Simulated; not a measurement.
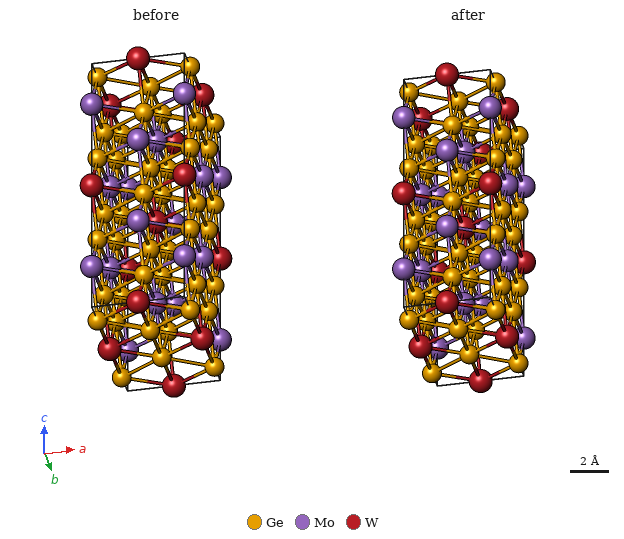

The structure of a crystal of Ge₆Mo₂W (a generated structure, set up in Fmmm) (coarse preliminary run) before (left) and after (right) a relaxation, at one scale.

A ball-and-stick model of the conventional cell (4 times the calculation's cell), seen from a free direction. Lengths and directions refer to the drawn axes.

The calculation used DFT PBE, scalar-relativistic, plane waves, PAW.

Input
```yaml
crystal:
  lattice:
    - [0.0, 4.40758043, 7.58416781]
    - [2.52805594, 0.0, 7.58416781]
    - [2.52805594, 4.40758043, 0.0]
  atoms:
    - { symbol: Ge, position: [0.49500759, 0.17165907, 0.82834093] }
    - { symbol: Ge, position: [0.82834093, 0.50499241, 0.49500759] }
    - { symbol: Ge, position: [0.16167426, 0.83832574, 0.16167426] }
    - { symbol: Ge, position: [0.17165907, 0.49500759, 0.50499241] }
    - { symbol: Ge, position: [0.50499241, 0.82834093, 0.17165907] }
    - { symbol: Ge, position: [0.83832574, 0.16167426, 0.83832574] }
    - { symbol: Mo, position: [0.83333333, 0.83333333, 0.16666667] }
    - { symbol: Mo, position: [0.16666667, 0.16666667, 0.83333333] }
    - { symbol: W, position: [0.5, 0.5, 0.5] }
basis:
  ecutwfc: 420
kpoints:
  mp_grid: { grid: [4, 4, 4] }
hamiltonian:
  xc: pbe
scf:
  occupations: { method: gaussian, width: 0.1 }
  lower_state_search: "off"
output:
  forces: true
  stress: true
  eigenvalues: true
relax:
  adjacent_minimum: "off"
  f_tol: 0.04
  max_steps: 70
  cell: { stress_tol: 0.4 }
```

Command:
```bash
dft run input.yaml --threads 1 --pin off --max-ram 2560MiB --backend cpu --events-out ev --progress --plain --runs-dir out
```

Describe what moved and what it gained.

Answer. The largest moves relative to the cell, 0.005 Å, are those of Mo7 and Mo8. Mo7 goes along −c. Largest moves by element: Mo 0.005 Å, Ge 0.003 Å. W stays in place. The drawn cell changes as follows: a 5.056 → 4.718 Å (−6.7 %), b 8.815 → 8.289 Å (−6.0 %), c 15.168 → 14.182 Å (−6.5 %); the volume changes by −18.0 %. Among the contacts that change: Ge1–Ge4 2.969 → 2.773 Å, Ge1–Ge6 2.969 → 2.779 Å, Ge3–W9 2.902 → 2.714 Å, Ge1–Mo7 2.902 → 2.715 Å. The space group stays Fmmm (No. 69). Over 4 accepted moves (5 points after the start) the energy falls by 2.388 eV per cell of the calculation. The largest force component goes from 0.42 to 0.018 eV/Å. The pressure goes from −20.68 to −0.13 GPa. At 1 point the geometry stayed and the basis and grid were re-selected for the new cell (energy shift of 7.4 meV per cell of the calculation at most each time).

Cost: the PBE cell relaxation behind this (9 atoms in its input) needed 1.7 min of wall time on one thread of Intel Xeon at 2.7 GHz, with a peak memory of 0.62 GiB. The host was shared with other jobs. The program was a development build.
